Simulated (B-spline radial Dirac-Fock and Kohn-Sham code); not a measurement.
Francium (Z = 87). Computed with a radial B-spline solver: a Dirac–Hartree–Slater potential of the neutral atom, no hole, surface-current nucleus.

A figure with this caption is to be made: «Internal conversion coefficients by shell for magnetic multipoles at a transition energy of 62.5 keV (K and L shells).» What will it show?

The shells shown sum to 8.55 (M1), 261 (M2), 8920 (M3), 220000 (M4), 4.24 × 10⁶ (M5). The largest bar is L1 for M1, L1 for M2, L3 for M3, L3 for M4, L3 for M5. The K shell is closed at this energy.

The result:

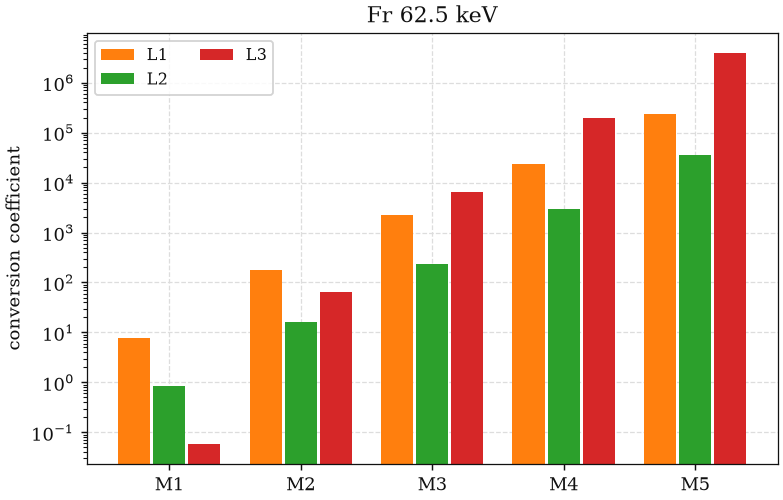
